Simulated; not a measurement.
**Geometry relaxation, with input and output: P2H3**

The run: geometry relaxation of P2H3, multiplicity 2. Method and program: r2SCAN/def2-SVP, UKS.

Figures and captions count atoms from 1; the log counts them from 0 in places.

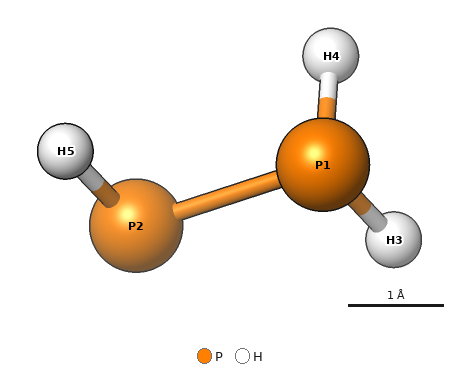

Fig. 1: The input geometry (ball-and-stick view, seen at a tilt; atoms are numbered from 1 in the order of the input). Bond lengths as drawn: H–P 1.42 Å and P–P 2.23 Å.

**The input**
```yaml
crystal:
  periodic: [false, false, false]
  atoms:
    - {symbol: P, position_ang: [0.365100, -1.048800, -0.082300]}
    - {symbol: P, position_ang: [-0.365200, 1.049100, 0.078100]}
    - {symbol: H, position_ang: [-0.497000, -1.521600, 0.945000]}
    - {symbol: H, position_ang: [-0.572100, -1.392900, -1.094900]}
    - {symbol: H, position_ang: [0.502800, 1.524600, -0.942900]}
basis:
  gaussian: {orbitals: def2-SVP}
magnetization: {spin_polarized: true, initial_magnetization: 1}
hamiltonian: {xc: {name: r2SCAN}}
relax: {}
```

Launched with:
```bash
dft run job.yaml --threads 1 --pin off --max-ram 3480MiB --events-out events.jsonl --progress --plain --runs-dir runs
```

**Log**
```
The last accepted step is kept in runs//last_step.txt (removed where the run ends without a failure and the disk answers)
Functional definition: r2SCAN
  name "r2SCAN"
  parameter k0 = 0.174
  parameter k1 = 0.065
  parameter a1 = 4.9479
  exchange = r2scan_x(k0 = k0, k1 = k1, a1 = a1)
  correlation = r2scan_c
588 factors; their error is unknown
mean field evaluation 1: about -18617.6148 eV, gradient 6.6e0 eV
mean field evaluation 2: about -18617.8923 eV, gradient 3.8e0 eV
mean field evaluation 4: about -18617.9894 eV, gradient 6.5e-1 eV
mean field evaluation 8: about -18617.9846 eV, gradient 5.6e-2 eV
mean field evaluation 16: about -18617.9846 eV, gradient 3.8e-5 eV
mean field -18617.98460171 eV, -684.1983143898 hartree, gradient 3.8e-5 eV, S^2 0.756909; 0 other end points of the search recorded, 0 dependent functions left out
the calculation of the forces begins
reference -18617.98461000 eV, -684.1983146942 hartree; 17, 16 occupied and 34, 35 virtual orbitals, 588 factors
relax step   1: F+E_penalty+E_count = -18617.98460171 eV  Δ(F+E_penalty+E_count) = +0.000e0 eV  max|allowed force component| = 3.246e-1 eV/Å  Δτ_max = 0.0000 Å  (30 SCF iters, accepted)
these checks for a lower state are left out or cut short: starts, cluster_reference, orbital_swaps, neighbouring_geometries, increment
588 factors; their error is unknown
mean field -18618.00908014 eV, -684.1992139552 hartree, gradient 2.4e-5 eV, S^2 0.756859; 0 other end points of the search recorded, 0 dependent functions left out
the calculation of the forces begins
reference -18618.00908843 eV, -684.1992142600 hartree; 17, 16 occupied and 34, 35 virtual orbitals, 588 factors
relax step   2: F+E_penalty+E_count = -18618.00908014 eV  Δ(F+E_penalty+E_count) = -2.448e-2 eV  max|allowed force component| = 1.900e-1 eV/Å  Δτ_max = 0.0717 Å  (32 SCF iters, accepted)
these checks for a lower state are left out or cut short: starts, cluster_reference, orbital_swaps, neighbouring_geometries, increment
588 factors; their error is unknown
mean field -18618.02330847 eV, -684.1997368368 hartree, gradient 2.2e-5 eV, S^2 0.756742; 0 other end points of the search recorded, 0 dependent functions left out
the calculation of the forces begins
reference -18618.02331677 eV, -684.1997371417 hartree; 17, 16 occupied and 34, 35 virtual orbitals, 588 factors
relax step   3: F+E_penalty+E_count = -18618.02330847 eV  Δ(F+E_penalty+E_count) = -1.423e-2 eV  max|allowed force component| = 2.801e-1 eV/Å  Δτ_max = 0.0751 Å  (33 SCF iters, accepted)
these checks for a lower state are left out or cut short: starts, cluster_reference, orbital_swaps, neighbouring_geometries, increment
588 factors; their error is unknown
mean field evaluation 32: about -18618.0408 eV, gradient 4.4e-2 eV
mean field -18618.03072260 eV, -684.2000093010 hartree, gradient 1.3e-5 eV, S^2 0.756615; 0 other end points of the search recorded, 0 dependent functions left out
the calculation of the forces begins
reference -18618.03073087 eV, -684.2000096048 hartree; 17, 16 occupied and 34, 35 virtual orbitals, 588 factors
relax step   4: F+E_penalty+E_count = -18618.03072260 eV  Δ(F+E_penalty+E_count) = -7.414e-3 eV  max|allowed force component| = 3.363e-1 eV/Å  Δτ_max = 0.0770 Å  (33 SCF iters, accepted)
these checks for a lower state are left out or cut short: starts, cluster_reference, orbital_swaps, neighbouring_geometries, increment
588 factors; their error is unknown
mean field -18618.03643209 eV, -684.2002191209 hartree, gradient 1.5e-5 eV, S^2 0.756527; 0 other end points of the search recorded, 0 dependent functions left out
the calculation of the forces begins
reference -18618.03644037 eV, -684.2002194253 hartree; 17, 16 occupied and 34, 35 virtual orbitals, 588 factors
relax step   5: F+E_penalty+E_count = -18618.03643209 eV  Δ(F+E_penalty+E_count) = -5.709e-3 eV  max|allowed force component| = 1.608e-1 eV/Å  Δτ_max = 0.0295 Å  (32 SCF iters, accepted)
these checks for a lower state are left out or cut short: starts, cluster_reference, orbital_swaps, neighbouring_geometries, increment
588 factors; their error is unknown
mean field -18618.03868897 eV, -684.2003020597 hartree, gradient 2.6e-5 eV, S^2 0.756483; 0 other end points of the search recorded, 0 dependent functions left out
the calculation of the forces begins
reference -18618.03869725 eV, -684.2003023641 hartree; 17, 16 occupied and 34, 35 virtual orbitals, 588 factors
relax step   6: F+E_penalty+E_count = -18618.03868897 eV  Δ(F+E_penalty+E_count) = -2.257e-3 eV  max|allowed force component| = 3.525e-2 eV/Å  Δτ_max = 0.0185 Å  (32 SCF iters, accepted)
these checks for a lower state are left out or cut short: starts, cluster_reference, orbital_swaps, neighbouring_geometries, increment
588 factors; their error is unknown
mean field -18618.03881708 eV, -684.2003067677 hartree, gradient 1.1e-5 eV, S^2 0.756470; 0 other end points of the search recorded, 0 dependent functions left out
the calculation of the forces begins
reference -18618.03882536 eV, -684.2003070721 hartree; 17, 16 occupied and 34, 35 virtual orbitals, 588 factors
relax step   7: F+E_penalty+E_count = -18618.03881708 eV  Δ(F+E_penalty+E_count) = -1.281e-4 eV  max|allowed force component| = 6.842e-3 eV/Å  Δτ_max = 0.0065 Å  (30 SCF iters, accepted)
588 factors; their error is unknown
mean field evaluation 64: about -18618.0489 eV, gradient 1.4e-1 eV
```

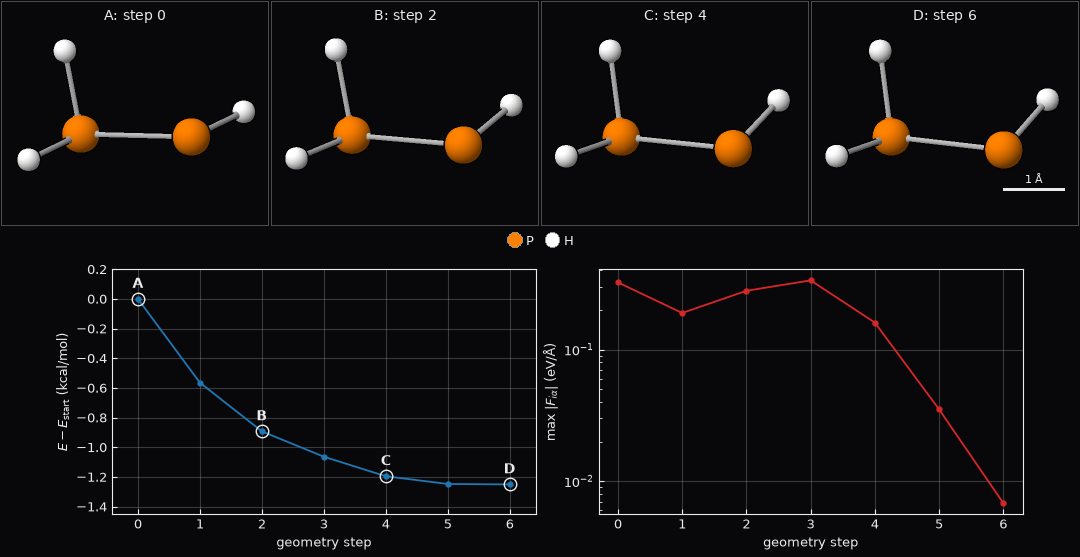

Fig. 2: Frames of the relaxation (ball-and-stick view, seen at an oblique angle) above the curves, on which the letters mark them (the first geometry is step 0 here and step 1 in the log).

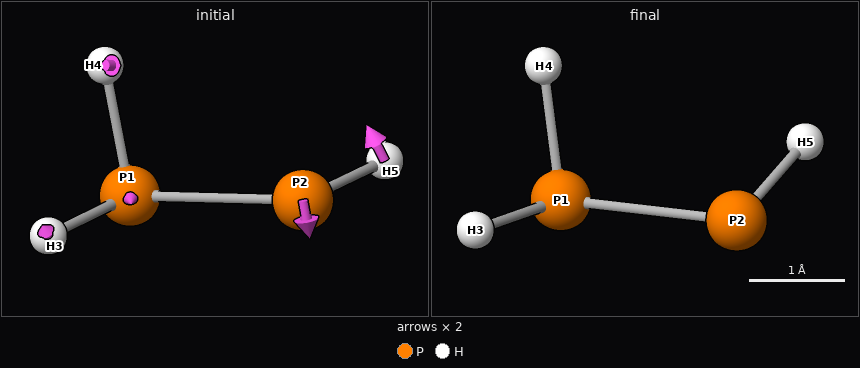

Fig. 3: Before (left) and after (right) the relaxation, at one scale (ball-and-stick view, seen at an oblique angle). The pink arrows give the displacements, magnified 2 times. After 6 geometry steps the energy has fallen by 1.25 kcal/mol. The largest force component goes from 0.32 to 0.0068 eV/Å. The atom that moves furthest after the best rigid fit is H5 (0.23 Å). By element the largest moves are H 0.23 Å, P 0.23 Å. Distances before and after: P1–P2 2.227 → 2.195 Å, P1–H3 1.422 → 1.427 Å. Among the angles that change: P2–P1–H4 93.6° → 99.7°, P2–P1–H3 93.6° → 96.8°, H3–P1–H4 92.0° → 95.1°. (Atoms are counted from 1 in the order of the input.)

```
mean field -18618.03881708 eV, -684.2003067677 hartree, gradient 1.1e-5 eV, S^2 0.756470; 1 other end points of the search recorded, 0 dependent functions left out
the calculation of the forces begins
reference -18618.03882536 eV, -684.2003070721 hartree; 17, 16 occupied and 34, 35 virtual orbitals, 588 factors
Total energy: -18618.03882536 eV, -684.2003070721 hartree
Atom 0 at     0.340898    -1.018629    -0.015816 Å, force    -0.005832     0.005268     0.004266 eV/Å
Atom 1 at    -0.203522     1.093967     0.221833 Å, force     0.001448    -0.006842     0.001525 eV/Å
Atom 2 at    -0.592489    -1.541070     0.928752 Å, force     0.003378     0.001482    -0.002581 eV/Å
Atom 3 at    -0.445926    -1.343251    -1.165522 Å, force     0.000361    -0.000527    -0.001081 eV/Å
Atom 4 at     0.334640     1.419384    -1.066247 Å, force     0.000645     0.000619    -0.002129 eV/Å
Dipole moment:    -0.113650    -0.120765    -0.160290 e Å
```

**Trajectory as extended XYZ (Å, eV, eV/Å), 7 frames, from step=1 to step=7**
```
5
Properties=species:S:1:pos:R:3:forces:R:3 step=1 energy=-18617.98460
P     0.3651   -1.0488   -0.0823    0.0328   0.3066   0.0565
P    -0.3652    1.0491    0.0781   -0.0357  -0.0967   0.3246
H    -0.4970   -1.5216    0.9450   -0.0731  -0.0660   0.1264
H    -0.5721   -1.3929   -1.0949   -0.0392  -0.1506  -0.2564
H     0.5028    1.5246   -0.9429    0.1152   0.0067  -0.2510
5
Properties=species:S:1:pos:R:3:forces:R:3 step=2 energy=-18618.00908
P     0.3431   -1.0186   -0.0811   -0.1040   0.1556   0.1331
P    -0.3393    1.0842    0.1350    0.1883  -0.1900  -0.0441
H    -0.5074   -1.5227    0.9480   -0.0229  -0.0532  -0.0001
H    -0.5453   -1.4232   -1.1302    0.0384   0.0444  -0.0464
H     0.4825    1.4907   -0.9687   -0.0998   0.0432  -0.0426
5
Properties=species:S:1:pos:R:3:forces:R:3 step=3 energy=-18618.02331
P     0.3361   -1.0123   -0.0483   -0.1892   0.0010  -0.0359
P    -0.2865    1.0953    0.1789    0.2487  -0.0609  -0.2801
H    -0.5411   -1.5490    0.9478    0.0267   0.0576  -0.0696
H    -0.5078   -1.3998   -1.1521    0.1392   0.0986   0.1314
H     0.4330    1.4762   -1.0233   -0.2254  -0.0963   0.2542
5
Properties=species:S:1:pos:R:3:forces:R:3 step=4 energy=-18618.03072
P     0.3512   -1.0161   -0.0295   -0.2518  -0.0701  -0.0282
P    -0.2516    1.0833    0.2092    0.2275   0.0816  -0.3363
H    -0.5699   -1.5346    0.9363    0.0718  -0.0167  -0.0620
H    -0.4765   -1.3497   -1.1614    0.1396   0.0346   0.1347
H     0.3804    1.4275   -1.0516   -0.1871  -0.0295   0.2918
5
Properties=species:S:1:pos:R:3:forces:R:3 step=5 energy=-18618.03643
P     0.3468   -1.0204   -0.0158   -0.1225  -0.0509  -0.0859
P    -0.2225    1.0873    0.2112    0.0731   0.0848  -0.1167
H    -0.5849   -1.5487    0.9317    0.0401   0.0424  -0.0212
H    -0.4610   -1.3414   -1.1588    0.0875  -0.0015   0.0629
H     0.3552    1.4336   -1.0653   -0.0782  -0.0748   0.1608
5
Properties=species:S:1:pos:R:3:forces:R:3 step=6 energy=-18618.03869
P     0.3425   -1.0189   -0.0161   -0.0352  -0.0011  -0.0113
P    -0.2084    1.0935    0.2188    0.0131  -0.0020  -0.0125
H    -0.5905   -1.5435    0.9287    0.0135   0.0139  -0.0028
H    -0.4501   -1.3437   -1.1629    0.0197   0.0013   0.0058
H     0.3401    1.4230   -1.0655   -0.0110  -0.0121   0.0207
5
Properties=species:S:1:pos:R:3:forces:R:3 step=7 energy=-18618.03882
P     0.3409   -1.0186   -0.0158   -0.0058   0.0053   0.0043
P    -0.2035    1.0940    0.2218    0.0014  -0.0068   0.0015
H    -0.5925   -1.5411    0.9288    0.0034   0.0015  -0.0026
H    -0.4459   -1.3433   -1.1655    0.0004  -0.0005  -0.0011
H     0.3346    1.4194   -1.0662    0.0006   0.0006  -0.0021
```

**Key numbers**

```csv
quantity,value
outcome,converged
total energy,−684.200307 hartree
basis functions,51
largest force,0.009 eV/Å
⟨S²⟩,0.756
SCF solution under orbital rotations,stable
dipole moment,1.11 D
hardware,"1 thread of Arm Neoverse V1, 24 GiB of memory available, shared host"
wall time,26 s
peak memory,0.14 GiB
```
